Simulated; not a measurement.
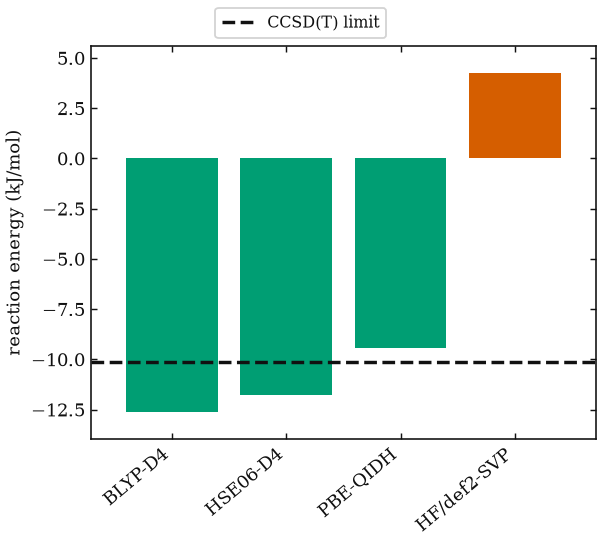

Electronic reaction energy of CH₄ClFOTi ([CH3][Ti]([OH])([F])[Cl]) + C₂H₆FGaO (C[CH2][Ga]([OH])[F]) → CH₃ClF₂Ti ([CH3][Ti]([F])([F])[Cl]) + C₂H₇GaO₂ (C[CH2][Ga]([OH])[OH]) (SMILES in brackets) at several levels (functionals in def2-TZVPP unless a basis is named), isolated molecules at PBE0-D4 triple-zeta geometries, minima by their frequencies, no zero-point or thermal terms. The line is frozen-core CCSD(T) at the basis limit (MP2 extrapolated from triple and quadruple zeta, plus CCSD(T) less MP2 in a smaller set). PBE-QIDH holds a correlation term that converges slowly with the basis, so part of the distance to the limit is basis error. No dispersion term is added to PBE-QIDH. The distance of HF/def2-SVP to the limit includes basis error.

### Which level comes closest to the line (CCSD(T) limit), and which misses most?

Closest PBE-QIDH (−9.4 kJ/mol), against −10.1 kJ/mol; farthest HF/def2-SVP (4.2 kJ/mol).

### Give the values.

| level | kJ/mol | less CCSD(T) limit |
| --- | --- | --- |
| BLYP-D4 | −12.6 | −2.5 |
| HSE06-D4 | −11.8 | −1.7 |
| PBE-QIDH | −9.4 | 0.7 |
| HF/def2-SVP | 4.2 | 14.4 |
| CCSD(T) limit | −10.1 | 0.0 |

Known limits of this run: no scalar relativity up to krypton; outer-core shells are correlated without core-valence functions, which makes the correlated values less sure; one conformer of each flexible molecule.
